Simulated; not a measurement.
## Run report: CH5BClN, nudged elastic band

- system: CH5BClN
- method: RKS B3LYP/def2-SVP

It belongs to a series of runs on one base structure; here: band between the two ends. Figures and captions count atoms from 1; the log counts them from 0 in places.

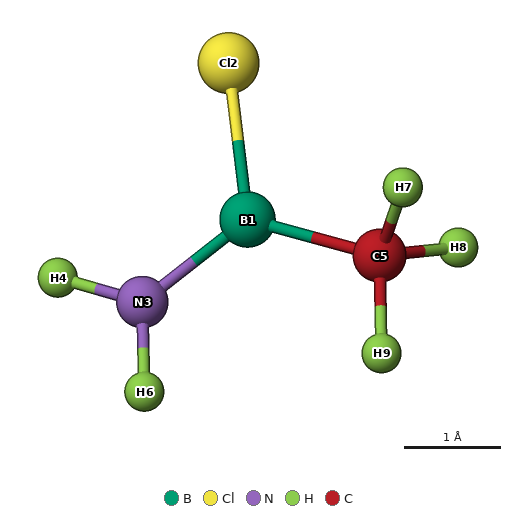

Figure 1. The structure as given in the input (ball-and-stick view, seen at a tilt; atoms are numbered from 1 in the order of the input).

Key numbers:

| quantity | value |
| --- | --- |
| outcome | converged |
| highest image above the start | 2.681 eV |
| highest image above the end | 0.564 eV |
| hardware | 2 threads of Intel Xeon (Granite Rapids), 16 GiB of memory available, shared host |
| wall time | 1.8 min (CPU time 3.4 min) |
| peak memory | 0.19 GiB |

Notes:

Whether the highest image is a saddle point, and of what order, was not checked.

Input:
```yaml
crystal:
  periodic: [false, false, false]
  atoms:
    - { symbol: B, position_ang: [0.050839, -0.233642, -0.451661] }
    - { symbol: Cl, position_ang: [0.889517, -1.220574, -1.704631] }
    - { symbol: "N", position_ang: [-1.221118, 0.24299, -0.765587] }
    - { symbol: H, position_ang: [-1.678159, 0.058376, -1.65083] }
    - { symbol: C, position_ang: [0.777674, 0.042751, 0.916734] }
    - { symbol: H, position_ang: [-1.765518, 0.805775, -0.122361] }
    - { symbol: H, position_ang: [1.737093, 0.560049, 0.745063] }
    - { symbol: H, position_ang: [1.029022, -0.907199, 1.418538] }
    - { symbol: H, position_ang: [0.180654, 0.651473, 1.614736] }
basis:
  gaussian: { orbitals: def2-SVP }
hamiltonian:
  xc: b3lyp
neb:
  order_check: false
  images: 9
  f_tol: 0.05
  max_iterations: 60
  final_atoms:
    - { symbol: B, position_ang: [-0.38569014, 0.36015905, 0.35121121] }
    - { symbol: Cl, position_ang: [0.11162131, -1.37225796, -2.77986824] }
    - { symbol: "N", position_ang: [-1.37128901, 0.49699876, -0.40624103] }
    - { symbol: H, position_ang: [-0.50118557, -0.63843306, -1.88624904] }
    - { symbol: C, position_ang: [0.85600385, 0.15288963, 1.23259015] }
    - { symbol: H, position_ang: [-2.22681991, 0.70213966, -0.88066627] }
    - { symbol: H, position_ang: [1.74885002, 0.59166491, 0.75906741] }
    - { symbol: H, position_ang: [1.0457761, -0.92058304, 1.39219887] }
    - { symbol: H, position_ang: [0.72273735, 0.62742104, 2.21795794] }
  initial_path:
    images:
      - { positions_ang: [[0.050839, -0.233642, -0.451661], [0.889517, -1.220574, -1.704631], [-1.221118, 0.24299, -0.765587], [-1.678159, 0.058376, -1.65083], [0.777674, 0.042751, 0.916734], [-1.765518, 0.805775, -0.122361], [1.737093, 0.560049, 0.745063], [1.029022, -0.907199, 1.418538], [0.180654, 0.651473, 1.614736]] }
      - { positions_ang: [[0.01443713, -0.18944617, -0.39481675], [0.80313857, -1.20482855, -1.74848497], [-1.23929456, 0.26175527, -0.74802118], [-1.56008009, -0.01445337, -1.68551035], [0.79374631, 0.04515817, 0.93881045], [-1.83733631, 0.81663513, -0.18124733], [1.74729327, 0.55590367, 0.74366104], [1.04614249, -0.91369535, 1.41140046], [0.23195719, 0.64297022, 1.66420964]] }
      - { positions_ang: [[-0.02196474, -0.14525034, -0.33797249], [0.71676013, -1.18908311, -1.79233894], [-1.25747112, 0.28052053, -0.73045537], [-1.44200117, -0.08728274, -1.7201907], [0.80981862, 0.04756533, 0.96088689], [-1.90915463, 0.82749526, -0.24013366], [1.75749354, 0.55175833, 0.74225908], [1.06326299, -0.9201917, 1.40426292], [0.28326038, 0.63446743, 1.71368328]] }
      - { positions_ang: [[-0.05836661, -0.10105452, -0.28112824], [0.6303817, -1.17333766, -1.83619291], [-1.27564768, 0.2992858, -0.71288955], [-1.32392226, -0.16011211, -1.75487105], [0.82589093, 0.0499725, 0.98296334], [-1.98097294, 0.83835539, -0.29902], [1.76769381, 0.547613, 0.74085711], [1.08038348, -0.92668805, 1.39712537], [0.33456356, 0.62596465, 1.76315692]] }
      - { positions_ang: [[-0.09476848, -0.05685869, -0.22428398], [0.54400327, -1.15759222, -1.88004688], [-1.29382424, 0.31805107, -0.69532373], [-1.20584335, -0.23294148, -1.7895514], [0.84196324, 0.05237967, 1.00503978], [-2.05279125, 0.84921552, -0.35790633], [1.77789408, 0.54346767, 0.73945515], [1.09750398, -0.9331844, 1.38998783], [0.38586675, 0.61746186, 1.81263056]] }
      - { positions_ang: [[-0.13117034, -0.01266286, -0.16743973], [0.45762483, -1.14184677, -1.92390086], [-1.3120008, 0.33681633, -0.67775792], [-1.08776443, -0.30577085, -1.82423175], [0.85803555, 0.05478684, 1.02711623], [-2.12460956, 0.86007565, -0.41679266], [1.78809434, 0.53932233, 0.73805319], [1.11462447, -0.93968075, 1.38285029], [0.43716994, 0.60895908, 1.8621042]] }
      - { positions_ang: [[-0.1820743, 0.06190152, -0.06370954], [0.38842413, -1.18792901, -2.09509433], [-1.32385845, 0.36885282, -0.62345454], [-0.97044866, -0.37230329, -1.83663521], [0.85762921, 0.07440739, 1.06821101], [-2.14505163, 0.82848845, -0.50956738], [1.78024548, 0.54979085, 0.74225603], [1.1008548, -0.9358612, 1.38472001], [0.49428342, 0.61265147, 1.93327495]] }
      - { positions_ang: [[-0.23297826, 0.1364659, 0.04002065], [0.31922342, -1.23401125, -2.26628781], [-1.33571609, 0.40088931, -0.56915116], [-0.85313289, -0.43883573, -1.84903866], [0.85722287, 0.09402795, 1.1093058], [-2.1654937, 0.79690125, -0.6023421], [1.77239662, 0.56025936, 0.74645888], [1.08708512, -0.93204166, 1.38658972], [0.55139691, 0.61634386, 2.0044457]] }
      - { positions_ang: [[-0.28388222, 0.21103029, 0.14375083], [0.25002272, -1.28009348, -2.43748129], [-1.34757373, 0.43292579, -0.51484779], [-0.73581711, -0.50536817, -1.86144212], [0.85681653, 0.11364851, 1.15040058], [-2.18593577, 0.76531405, -0.69511683], [1.76454775, 0.57072788, 0.75066172], [1.07331545, -0.92822212, 1.38845944], [0.60851039, 0.62003625, 2.07561645]] }
      - { positions_ang: [[-0.33478618, 0.28559467, 0.24748102], [0.18082201, -1.32617572, -2.60867476], [-1.35943137, 0.46496228, -0.46054441], [-0.61850134, -0.57190062, -1.87384558], [0.85641019, 0.13326907, 1.19149537], [-2.20637784, 0.73372686, -0.78789155], [1.75669889, 0.5811964, 0.75486457], [1.05954578, -0.92440258, 1.39032915], [0.66562387, 0.62372864, 2.14678719]] }
      - { positions_ang: [[-0.38569014, 0.36015905, 0.35121121], [0.11162131, -1.37225796, -2.77986824], [-1.37128901, 0.49699876, -0.40624103], [-0.50118557, -0.63843306, -1.88624904], [0.85600385, 0.15288963, 1.23259015], [-2.22681991, 0.70213966, -0.88066627], [1.74885002, 0.59166491, 0.75906741], [1.0457761, -0.92058304, 1.39219887], [0.72273735, 0.62742104, 2.21795794]] }
```

Launch command:
```bash
dft run input.yaml --threads 2 --pin off --max-ram 3072MiB --backend cpu --events-out ev --progress --plain --runs-dir out
```

What the program printed:
```
Engine: dft, x86_64-unknown-linux-gnu
Functional definition: B3LYP
  parameter a0 = 0.2
  parameter ax = 0.72
  parameter ac = 0.81
  exchange = (1 - a0 - ax)*slater_x + ax*b88_x + a0*exact_x
  correlation = (1 - ac)*vwn_rpa_c + ac*lyp_c
935 factors; integrals over basis functions are off by at most 2.9e-4 eV
mean field evaluation 1: about -15795.6235 eV, gradient 6.4e1 eV
mean field evaluation 2: about -15787.6115 eV, gradient 8.4e1 eV
mean field evaluation 4: about -15804.5956 eV, gradient 3.7e0 eV
mean field evaluation 8: about -15804.6583 eV, gradient 3.1e-2 eV
mean field -15804.65826249 eV, -580.8104783643 hartree, gradient 1.4e-5 eV, S^2 0.000000; 0 other end points of the search recorded, 0 dependent functions left out
the calculation of the forces begins
reference -15804.65848112 eV, -580.8104863991 hartree; 20, 20 occupied and 65, 65 virtual orbitals, 935 factors
937 factors; integrals over basis functions are off by at most 8.4e-4 eV
mean field evaluation 16: about -15793.2092 eV, gradient 6.6e1 eV
mean field -15802.54173562 eV, -580.7326974366 hartree, gradient 8.4e-5 eV, S^2 0.000000; 0 other end points of the search recorded, 0 dependent functions left out
[... from here on the field's lines of each further geometry are left out, up to the last ...]
NEB iter   1: max|band force component| = 5.658e0 eV/Å  barrier→ = 3.0419 eV  barrier← = 0.9253 eV  Δτ_max = 0.2000 Å  (280 SCF iters)
NEB iter   2: max|band force component| = 1.466e0 eV/Å  barrier→ = 2.7701 eV  barrier← = 0.6536 eV  Δτ_max = 0.1968 Å  (264 SCF iters)
NEB iter   3: max|band force component| = 1.576e0 eV/Å  barrier→ = 2.6957 eV  barrier← = 0.5791 eV  Δτ_max = 0.1008 Å  (259 SCF iters)
NEB iter   4: max|band force component| = 4.815e-1 eV/Å  barrier→ = 2.6586 eV  barrier← = 0.5421 eV  CI = image 6  Δτ_max = 0.0900 Å  (262 SCF iters)
NEB iter   5: max|band force component| = 5.843e-1 eV/Å  barrier→ = 2.6827 eV  barrier← = 0.5662 eV  CI = image 6  Δτ_max = 0.0450 Å  (263 SCF iters)
NEB iter   6: max|band force component| = 1.495e-1 eV/Å  barrier→ = 2.6813 eV  barrier← = 0.5648 eV  CI = image 6  Δτ_max = 0.0564 Å  (256 SCF iters)
NEB iter   7: max|band force component| = 3.092e-1 eV/Å  barrier→ = 2.6810 eV  barrier← = 0.5645 eV  CI = image 6  Δτ_max = 0.0280 Å  (217 SCF iters)
NEB iter   8: max|band force component| = 1.179e-1 eV/Å  barrier→ = 2.6809 eV  barrier← = 0.5643 eV  CI = image 6  Δτ_max = 0.0139 Å  (221 SCF iters)
NEB iter   9: max|band force component| = 7.284e-2 eV/Å  barrier→ = 2.6808 eV  barrier← = 0.5642 eV  CI = image 6  Δτ_max = 0.0280 Å  (210 SCF iters)
NEB iter  10: max|band force component| = 1.875e-1 eV/Å  barrier→ = 2.6807 eV  barrier← = 0.5642 eV  CI = image 6  Δτ_max = 0.0141 Å  (211 SCF iters)
NEB iter  11: max|band force component| = 7.782e-2 eV/Å  barrier→ = 2.6807 eV  barrier← = 0.5642 eV  CI = image 6  Δτ_max = 0.0282 Å  (217 SCF iters)
NEB iter  12: max|band force component| = 8.296e-2 eV/Å  barrier→ = 2.6807 eV  barrier← = 0.5642 eV  CI = image 6  Δτ_max = 0.0140 Å  (203 SCF iters)
the calculation of the forces begins
reference -15802.53788889 eV, -580.7325560720 hartree; 20, 20 occupied and 65, 65 virtual orbitals, 937 factors
937 factors; integrals over basis functions are off by at most 8.8e-4 eV
mean field -15801.97755652 eV, -580.7119642372 hartree, gradient 6.0e-5 eV, S^2 0.000000; 1 other end points of the search recorded, 0 dependent functions left out
the calculation of the forces begins
reference -15801.97779149 eV, -580.7119728719 hartree; 20, 20 occupied and 65, 65 virtual orbitals, 937 factors
NEB iter  13: max|band force component| = 2.790e-2 eV/Å  barrier→ = 2.6807 eV  barrier← = 0.5642 eV  CI = image 6  Δτ_max = 0.0000 Å  (424 SCF iters)
```

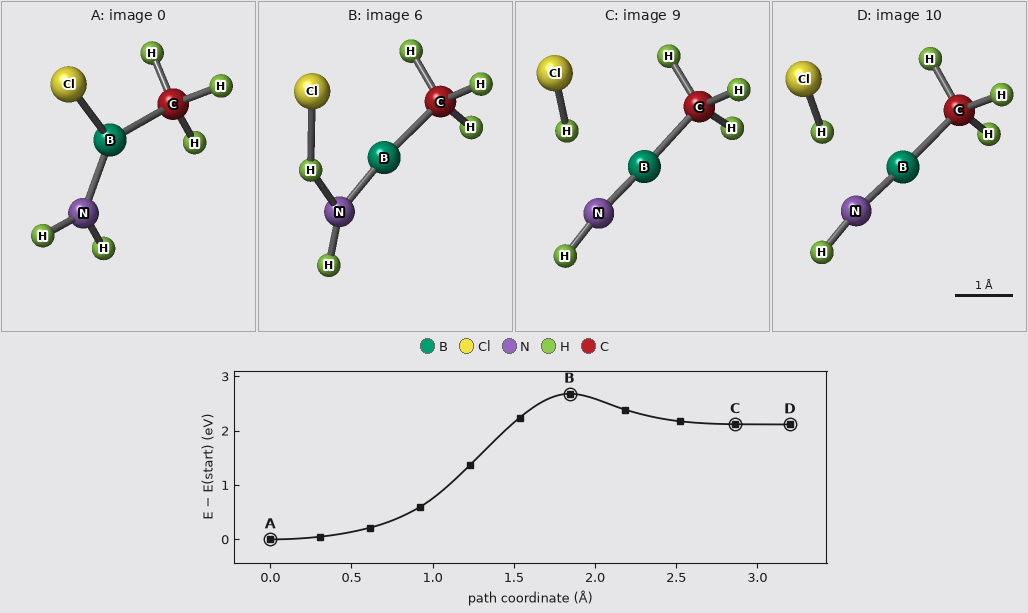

Figure 2. Images of the last band (counted from 0; ball-and-stick, seen at a tilt) above the energy along the path; the line is a cubic interpolation that uses the forces. The highest image is number 6, 2.681 eV above the start and 0.564 eV above the end (the climbing image); the end lies 2.117 eV above the start. The path is 3.20 Å long. The band converged in 13 iterations.

```
Total energy: -15801.97779149 eV, -580.7119728719 hartree
Atom 0 at    -0.287082     0.164370     0.053604 Å, force     0.001643    -0.002031    -0.002953 eV/Å
Atom 1 at     0.418885    -1.180277    -2.126536 Å, force    -0.000147     0.000837     0.001658 eV/Å
Atom 2 at    -1.345444     0.340853    -0.685024 Å, force    -0.003560     0.003073     0.002894 eV/Å
Atom 3 at    -0.824386    -0.358785    -1.656344 Å, force     0.001425    -0.001792    -0.002126 eV/Å
Atom 4 at     0.854206     0.072340     1.063932 Å, force     0.000170     0.000598     0.001308 eV/Å
Atom 5 at    -2.235378     0.813363    -0.599998 Å, force     0.000128    -0.000251    -0.000468 eV/Å
Atom 6 at     1.775478     0.503459     0.642700 Å, force    -0.000012    -0.000132    -0.000065 eV/Å
Atom 7 at     1.052584    -0.978777     1.324388 Å, force     0.000101    -0.000102    -0.000194 eV/Å
Atom 8 at     0.591141     0.623452     1.983279 Å, force     0.000253    -0.000199    -0.000055 eV/Å
Dipole moment:    -0.304024     0.522754     0.816127 e Å
this run last wrote the band of iteration 13 to [file]
```

The last band as extended XYZ (Å, eV, eV/Å):
```
9
Properties=species:S:1:pos:R:3:forces:R:3 image=0 energy=-15804.65826
B     0.0508   -0.2336   -0.4517    0.0268  -0.0122   0.0008
Cl    0.8895   -1.2206   -1.7046   -0.0025   0.0012   0.0005
N    -1.2211    0.2430   -0.7656   -0.0123   0.0134   0.0162
H    -1.6782    0.0584   -1.6508   -0.0025  -0.0011  -0.0053
C     0.7777    0.0428    0.9167   -0.0010  -0.0001  -0.0037
H    -1.7655    0.8058   -0.1224    0.0013  -0.0044  -0.0070
H     1.7371    0.5600    0.7451   -0.0017  -0.0006  -0.0033
H     1.0290   -0.9072    1.4185   -0.0024  -0.0013  -0.0033
H     0.1807    0.6515    1.6147   -0.0056   0.0052   0.0051
9
Properties=species:S:1:pos:R:3:forces:R:3 image=1 energy=-15804.60852
B     0.0080   -0.1862   -0.3967    0.0440  -0.0507  -0.0640
Cl    0.8477   -1.1753   -1.6595    0.0872  -0.0468  -0.0093
N    -1.2599    0.2563   -0.7771    0.0352  -0.0180  -0.0020
H    -1.6014    0.0000   -1.6969   -0.1244   0.0680   0.0163
C     0.7954    0.0482    0.9476   -0.0225  -0.0048  -0.0337
H    -1.9075    0.8190   -0.2386    0.1427  -0.0044   0.1415
H     1.7635    0.5238    0.7115   -0.0203   0.0233   0.0255
H     1.0533   -0.9339    1.3817   -0.0215   0.0211   0.0264
H     0.3009    0.6479    1.7280   -0.1206   0.0123  -0.1009
9
Properties=species:S:1:pos:R:3:forces:R:3 image=2 energy=-15804.44208
B    -0.0322   -0.1391   -0.3376    0.1022  -0.1286  -0.1723
Cl    0.7690   -1.1311   -1.6505    0.2869  -0.0648   0.1636
N    -1.2918    0.2726   -0.7766    0.0604  -0.0478  -0.0401
H    -1.4848   -0.0629   -1.7134   -0.4199   0.1715  -0.0715
C     0.8152    0.0524    0.9795   -0.0424  -0.0172  -0.0825
H    -2.0392    0.8225   -0.3710    0.2617   0.0202   0.3218
H     1.7815    0.5026    0.6897   -0.0164   0.0163   0.0408
H     1.0719   -0.9532    1.3580   -0.0095   0.0307   0.0338
H     0.4104    0.6364    1.8219   -0.2230   0.0196  -0.1936
9
Properties=species:S:1:pos:R:3:forces:R:3 image=3 energy=-15804.06105
B    -0.0706   -0.0905   -0.2726    0.3464  -0.4328  -0.5773
Cl    0.6613   -1.1059   -1.7124    0.5278   0.1365   0.8591
N    -1.3145    0.2905   -0.7621    0.0863  -0.0755  -0.0733
H    -1.3256   -0.1275   -1.6868   -1.0099   0.3720  -0.2605
C     0.8309    0.0588    1.0111   -0.0535  -0.0593  -0.1864
H    -2.1381    0.8145   -0.4929    0.3032   0.0512   0.4338
H     1.7874    0.4966    0.6750    0.0320  -0.0204   0.0685
H     1.0753   -0.9650    1.3453    0.0561   0.0297   0.0450
H     0.4940    0.6284    1.8953   -0.2883  -0.0013  -0.3089
9
Properties=species:S:1:pos:R:3:forces:R:3 image=4 energy=-15803.29238
B    -0.1281   -0.0187   -0.1767    0.7576  -0.9027  -1.1673
Cl    0.5702   -1.1275   -1.8563    0.6626   0.3666   1.5050
N    -1.3297    0.3044   -0.7479    0.0648  -0.0864  -0.1194
H    -1.1607   -0.1873   -1.6420   -1.5606   0.6666  -0.2022
C     0.8411    0.0675    1.0409   -0.0647  -0.0582  -0.1958
H    -2.1887    0.8078   -0.5611    0.2378   0.0258   0.3088
H     1.7833    0.4984    0.6614    0.0600  -0.0405   0.0864
H     1.0674   -0.9715    1.3356    0.0940   0.0298   0.0537
H     0.5451    0.6269    1.9461   -0.2514  -0.0011  -0.2691
9
Properties=species:S:1:pos:R:3:forces:R:3 image=5 energy=-15802.41575
B    -0.2061    0.0746   -0.0559    0.6649  -0.7366  -0.9017
Cl    0.4944   -1.1637   -2.0140    0.6376   0.1187   0.9361
N    -1.3381    0.3159   -0.7312    0.0631  -0.2107  -0.3926
H    -1.0050   -0.2529   -1.6185   -1.4656   0.8535   0.3063
C     0.8509    0.0712    1.0586   -0.0370   0.0018  -0.0359
H    -2.2138    0.8088   -0.5855    0.1807  -0.0448   0.0939
H     1.7798    0.4994    0.6477    0.0296  -0.0259   0.0515
H     1.0603   -0.9774    1.3259    0.0532   0.0224   0.0291
H     0.5777    0.6241    1.9728   -0.1265   0.0217  -0.0868
9
Properties=species:S:1:pos:R:3:forces:R:3 image=6 energy=-15801.97756
B    -0.2871    0.1644    0.0536    0.0016  -0.0020  -0.0030
Cl    0.4189   -1.1803   -2.1265   -0.0001   0.0008   0.0017
N    -1.3454    0.3409   -0.6850   -0.0036   0.0031   0.0029
H    -0.8244   -0.3588   -1.6563    0.0014  -0.0018  -0.0021
C     0.8542    0.0723    1.0639    0.0002   0.0006   0.0013
H    -2.2354    0.8134   -0.6000    0.0001  -0.0003  -0.0005
H     1.7755    0.5035    0.6427    0.0000  -0.0001  -0.0001
H     1.0526   -0.9788    1.3244    0.0001  -0.0001  -0.0002
H     0.5911    0.6235    1.9833    0.0003  -0.0002  -0.0001
9
Properties=species:S:1:pos:R:3:forces:R:3 image=7 energy=-15802.26725
B    -0.3532    0.2454    0.1585   -0.1900   0.2323   0.3040
Cl    0.3830   -1.2165   -2.2378   -0.1145  -0.0904  -0.3183
N    -1.3794    0.4130   -0.5666   -0.1001   0.2039   0.3370
H    -0.6581   -0.4812   -1.7449    0.4747  -0.3499  -0.2566
C     0.8567    0.0762    1.0750    0.0115   0.0081   0.0298
H    -2.2908    0.8204   -0.6479   -0.1603   0.0226  -0.1214
H     1.7703    0.5043    0.6358   -0.0130   0.0020  -0.0240
H     1.0444   -0.9801    1.3200   -0.0175  -0.0071  -0.0199
H     0.6271    0.6185    2.0080    0.1092  -0.0213   0.0695
9
Properties=species:S:1:pos:R:3:forces:R:3 image=8 energy=-15802.48315
B    -0.4061    0.3189    0.2605   -0.0542   0.0795   0.1144
Cl    0.3752   -1.2844   -2.3871   -0.0011  -0.0779  -0.1704
N    -1.4281    0.4943   -0.4447   -0.0487   0.0848   0.1301
H    -0.5438   -0.5559   -1.7841    0.1135  -0.0736  -0.0383
C     0.8512    0.0932    1.1069   -0.0122   0.0244   0.0353
H    -2.3309    0.7980   -0.7470   -0.0491  -0.0229  -0.1006
H     1.7490    0.5047    0.6202   -0.0210   0.0015  -0.0198
H     1.0226   -0.9762    1.3042   -0.0205  -0.0014  -0.0187
H     0.7110    0.6074    2.0711    0.0932  -0.0144   0.0681
9
Properties=species:S:1:pos:R:3:forces:R:3 image=9 energy=-15802.53764
B    -0.4255    0.3643    0.3391   -0.0068   0.0273   0.0234
Cl    0.2795   -1.3413   -2.6084   -0.0076  -0.0076  -0.0178
N    -1.4365    0.5330   -0.3769    0.0272  -0.0222  -0.0049
H    -0.4727   -0.6172   -1.8198    0.0016  -0.0011  -0.0118
C     0.8458    0.1243    1.1683   -0.0071   0.0043  -0.0048
H    -2.2983    0.7483   -0.8345   -0.0108   0.0023  -0.0032
H     1.7300    0.5302    0.6514   -0.0041   0.0006   0.0021
H     1.0092   -0.9532    1.3279   -0.0001  -0.0015   0.0056
H     0.7684    0.6117    2.1529    0.0077  -0.0019   0.0115
9
Properties=species:S:1:pos:R:3:forces:R:3 image=10 energy=-15802.54174
B    -0.3857    0.3602    0.3512    0.0048   0.0034   0.0116
Cl    0.1116   -1.3723   -2.7799   -0.0025   0.0025   0.0025
N    -1.3713    0.4970   -0.4062   -0.0012  -0.0015  -0.0059
H    -0.5012   -0.6384   -1.8862    0.0015  -0.0038  -0.0045
C     0.8560    0.1529    1.2326    0.0076  -0.0030  -0.0027
H    -2.2268    0.7021   -0.8807   -0.0053   0.0016  -0.0022
H     1.7489    0.5917    0.7591   -0.0043  -0.0020   0.0048
H     1.0458   -0.9206    1.3922    0.0010   0.0046   0.0012
H     0.7227    0.6274    2.2180   -0.0016  -0.0019  -0.0046
```
